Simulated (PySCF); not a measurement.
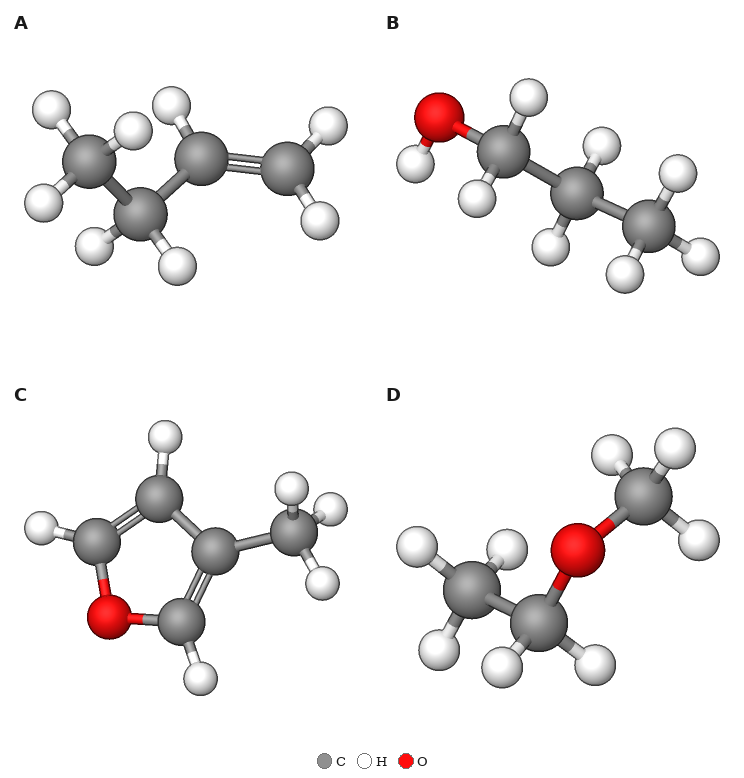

(Drawn from a calculation with PySCF.)

```xyz
12
charge 0, multiplicity 1
C     1.3928    0.2146    0.3566
C     0.4621   -0.7184   -0.3930
O    -0.6283   -0.0699   -1.0023
C    -1.5931    0.3871   -0.0966
H     1.7398    1.0155   -0.2997
H     2.2648   -0.3385    0.7144
H     0.9106    0.6656    1.2263
H     1.0030   -1.2061   -1.2076
H     0.0955   -1.5092    0.2800
H    -2.4375    0.7549   -0.6801
H    -1.2251    1.2066    0.5336
H    -1.9427   -0.4238    0.5589
```

### Which picture belongs to the input above?

D. The file holds C3H8O, `CCOC`.

Timing: 4 timed runs behind this (inputs of 12 atoms) took 14 s to 1.9 min of wall time each, on one thread of various AMD EPYC and Intel Xeon processors. The hosts were shared with other jobs.
